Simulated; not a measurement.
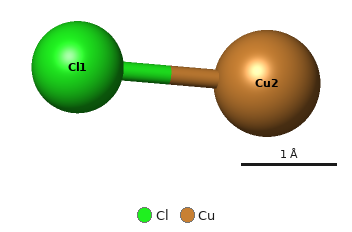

Fig. 1: The structure (ball-and-stick view, seen at a tilt; atoms are numbered from 1 in the order of the input). Sticks mark near contacts. Bond lengths as drawn: Cl–Cu 2.07 Å.

# Run report: CuCl, frequency calculation

System: CuCl, SMILES [Cl][Cu].
Method: PBE/def2-SVP, RKS.

The geometry was optimised with PBE/def2-SVP. Figures and captions count atoms from 1; the log counts them from 0 in places.

## The input
```yaml
crystal:
  periodic: [false, false, false]
  atoms:
    - {symbol: Cl, position_ang: [0.897481, -0.344908, 0.445988]}
    - {symbol: Cu, position_ang: [-0.867981, 0.284708, -0.441988]}
basis:
  gaussian:
    orbitals: def2-SVP
phonons:
  temperatures:
    t_min: 298.15
    t_max: 298.15
    t_step: 1
hamiltonian:
  xc: {name: PBE}
```

Launch command:
```bash
dft run molecule.yaml --threads 1 --pin off --max-ram 3480MiB --events-out events.jsonl --progress --plain --runs-dir runs
```

## The program's output
```
Functional definition: PBE
  name "PBE"
  parameter kappa = 0.804
  parameter beta = 0.06672455060314922
  exchange = pbe_x(kappa = kappa, mu = beta*pi^2/3)
  correlation = pbe_c(beta = beta)
579 factors; their error is unknown
mean field evaluation 1: about -57138.9838 eV, gradient 4.1e1 eV
mean field evaluation 2: about -57064.6565 eV, gradient 2.2e2 eV
mean field evaluation 4: about -57141.4239 eV, gradient 9.8e0 eV
mean field evaluation 8: about -57141.6882 eV, gradient 1.6e-1 eV
mean field evaluation 16: about -57141.6883 eV, gradient 5.9e-5 eV
mean field -57141.68828035 eV, -2099.9183122753 hartree, gradient 5.9e-5 eV, S^2 0.000000; 0 other end points of the search recorded, 0 dependent functions left out
the calculation of the forces begins
reference -57141.68833057 eV, -2099.9183141212 hartree; 23, 23 occupied and 26, 26 virtual orbitals, 579 factors
these checks for a lower state are left out or cut short: stability, starts, cluster_reference, orbital_swaps, neighbouring_geometries, increment
579 factors; their error is unknown
mean field -57141.68828035 eV, -2099.9183122753 hartree, gradient 7.8e-7 eV, S^2 0.000000; 0 other end points of the search recorded, 0 dependent functions left out
the calculation of the forces begins
reference -57141.68833057 eV, -2099.9183141211 hartree; 23, 23 occupied and 26, 26 virtual orbitals, 579 factors
these checks for a lower state are left out or cut short: stability, starts, cluster_reference, orbital_swaps, neighbouring_geometries, increment
579 factors; their error is unknown
mean field -57141.68828035 eV, -2099.9183122753 hartree, gradient 7.8e-7 eV, S^2 0.000000; 0 other end points of the search recorded, 0 dependent functions left out
the calculation of the forces begins
reference -57141.68833057 eV, -2099.9183141211 hartree; 23, 23 occupied and 26, 26 virtual orbitals, 579 factors
these checks for a lower state are left out or cut short: stability, starts, cluster_reference, orbital_swaps, neighbouring_geometries, increment
579 factors; their error is unknown
mean field evaluation 32: about -57141.6883 eV, gradient 4.5e-2 eV
mean field -57141.68828035 eV, -2099.9183122753 hartree, gradient 7.8e-7 eV, S^2 0.000000; 0 other end points of the search recorded, 0 dependent functions left out
the calculation of the forces begins
reference -57141.68833057 eV, -2099.9183141211 hartree; 23, 23 occupied and 26, 26 virtual orbitals, 579 factors
these checks for a lower state are left out or cut short: stability, starts, cluster_reference, orbital_swaps, neighbouring_geometries, increment
579 factors; their error is unknown
mean field -57141.68828035 eV, -2099.9183122753 hartree, gradient 7.8e-7 eV, S^2 0.000000; 0 other end points of the search recorded, 0 dependent functions left out
the calculation of the forces begins
reference -57141.68833057 eV, -2099.9183141211 hartree; 23, 23 occupied and 26, 26 virtual orbitals, 579 factors
these checks for a lower state are left out or cut short: stability, starts, cluster_reference, orbital_swaps, neighbouring_geometries, increment
579 factors; their error is unknown
mean field -57141.68823653 eV, -2099.9183106651 hartree, gradient 1.8e-6 eV, S^2 0.000000; 0 other end points of the search recorded, 0 dependent functions left out
the calculation of the forces begins
reference -57141.68828674 eV, -2099.9183125103 hartree; 23, 23 occupied and 26, 26 virtual orbitals, 579 factors
these checks for a lower state are left out or cut short: stability, starts, cluster_reference, orbital_swaps, neighbouring_geometries, increment
579 factors; their error is unknown
mean field -57141.68823605 eV, -2099.9183106476 hartree, gradient 1.8e-6 eV, S^2 0.000000; 0 other end points of the search recorded, 0 dependent functions left out
the calculation of the forces begins
reference -57141.68828630 eV, -2099.9183124940 hartree; 23, 23 occupied and 26, 26 virtual orbitals, 579 factors
these checks for a lower state are left out or cut short: stability, starts, cluster_reference, orbital_swaps, neighbouring_geometries, increment
579 factors; their error is unknown
mean field evaluation 64: about -57141.6883 eV, gradient 3.1e-4 eV
mean field -57141.68828035 eV, -2099.9183122753 hartree, gradient 7.8e-7 eV, S^2 0.000000; 0 other end points of the search recorded, 0 dependent functions left out
the calculation of the forces begins
reference -57141.68833057 eV, -2099.9183141211 hartree; 23, 23 occupied and 26, 26 virtual orbitals, 579 factors
these checks for a lower state are left out or cut short: stability, starts, cluster_reference, orbital_swaps, neighbouring_geometries, increment
579 factors; their error is unknown
mean field -57141.68828035 eV, -2099.9183122753 hartree, gradient 7.8e-7 eV, S^2 0.000000; 0 other end points of the search recorded, 0 dependent functions left out
the calculation of the forces begins
reference -57141.68833057 eV, -2099.9183141211 hartree; 23, 23 occupied and 26, 26 virtual orbitals, 579 factors
these checks for a lower state are left out or cut short: stability, starts, cluster_reference, orbital_swaps, neighbouring_geometries, increment
579 factors; their error is unknown
mean field -57141.68828035 eV, -2099.9183122753 hartree, gradient 7.8e-7 eV, S^2 0.000000; 0 other end points of the search recorded, 0 dependent functions left out
the calculation of the forces begins
reference -57141.68833057 eV, -2099.9183141211 hartree; 23, 23 occupied and 26, 26 virtual orbitals, 579 factors
these checks for a lower state are left out or cut short: stability, starts, cluster_reference, orbital_swaps, neighbouring_geometries, increment
579 factors; their error is unknown
mean field -57141.68828035 eV, -2099.9183122753 hartree, gradient 7.8e-7 eV, S^2 0.000000; 0 other end points of the search recorded, 0 dependent functions left out
the calculation of the forces begins
reference -57141.68833057 eV, -2099.9183141211 hartree; 23, 23 occupied and 26, 26 virtual orbitals, 579 factors
these checks for a lower state are left out or cut short: stability, starts, cluster_reference, orbital_swaps, neighbouring_geometries, increment
579 factors; their error is unknown
mean field evaluation 96: about -57141.6882 eV, gradient 1.8e-6 eV
mean field -57141.68823605 eV, -2099.9183106476 hartree, gradient 1.8e-6 eV, S^2 0.000000; 0 other end points of the search recorded, 0 dependent functions left out
the calculation of the forces begins
reference -57141.68828630 eV, -2099.9183124940 hartree; 23, 23 occupied and 26, 26 virtual orbitals, 579 factors
these checks for a lower state are left out or cut short: stability, starts, cluster_reference, orbital_swaps, neighbouring_geometries, increment
579 factors; their error is unknown
mean field -57141.68823653 eV, -2099.9183106651 hartree, gradient 1.8e-6 eV, S^2 0.000000; 0 other end points of the search recorded, 0 dependent functions left out
the calculation of the forces begins
reference -57141.68828674 eV, -2099.9183125103 hartree; 23, 23 occupied and 26, 26 virtual orbitals, 579 factors
Total energy: -57141.68833057 eV, -2099.9183141212 hartree
Atom 0 at     0.897481    -0.344908     0.445988 Å, force     0.000024    -0.000008     0.000012 eV/Å
Atom 1 at    -0.867981     0.284708    -0.441988 Å, force    -0.000024     0.000008    -0.000012 eV/Å
Dipole moment:    -0.804915     0.287057    -0.404849 e Å
Vibrations: 410.45 cm⁻¹, zero-point energy 0.025445 eV
```

## Results in brief

- outcome: converged
- total energy: −2099.918314 hartree
- basis functions: 49
- largest force: 0.000 eV/Å
- zero-point energy: 0.000935 hartree
- dipole moment: 4.54 D
- wavenumbers, lowest and highest: 410 cm⁻¹
- hardware: 1 thread of Intel Xeon @ 2.50GHz (Skylake/Cascade Lake), 192 GiB of memory available, shared host
- wall time: 10 s
- peak memory: 0.11 GiB
